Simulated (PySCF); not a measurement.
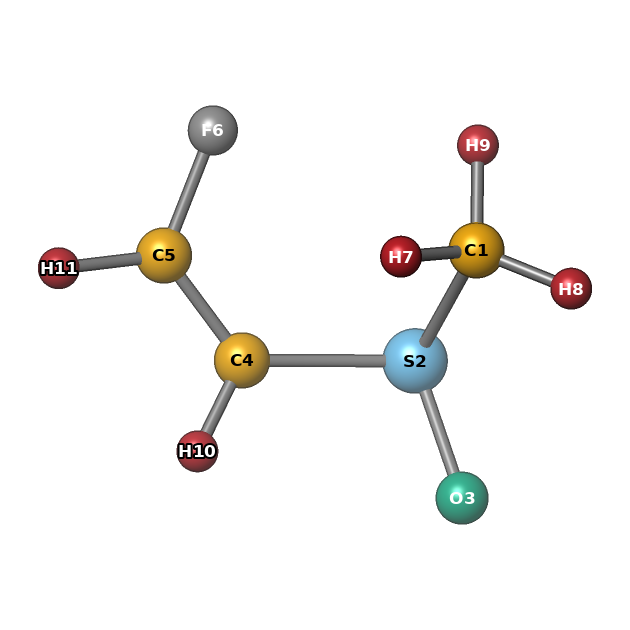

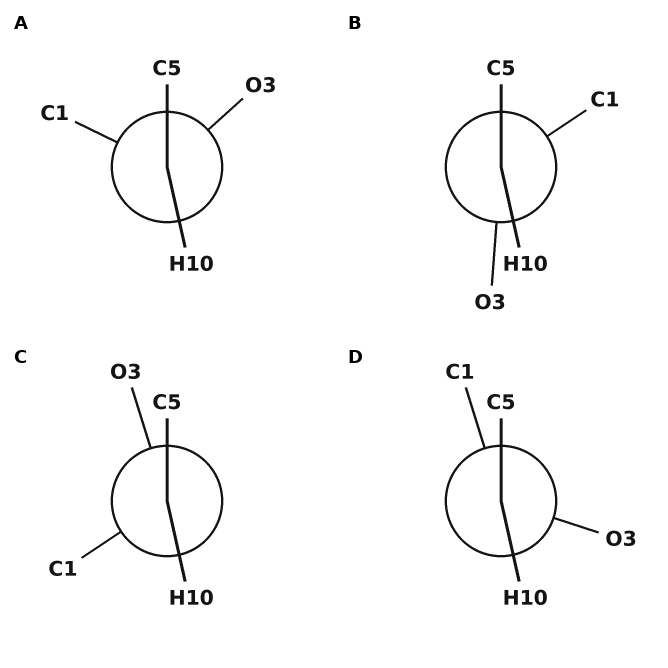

Atoms fade into the background with distance from the viewer. Bonds that would overlap in a projection are set slightly apart. Geometry: a frame of a GFN2-xTB molecular-dynamics simulation, not a minimum.

Which Newman projection shows the view along C4–S2, with C4 in front?

B. The torsion angle C5–C4–S2–O3 is 168°, antiperiplanar (anti).

The PBE0/pcSseg-1 NMR shielding run behind this (11 atoms in its input) needed 27 s on one thread (processor not recorded).
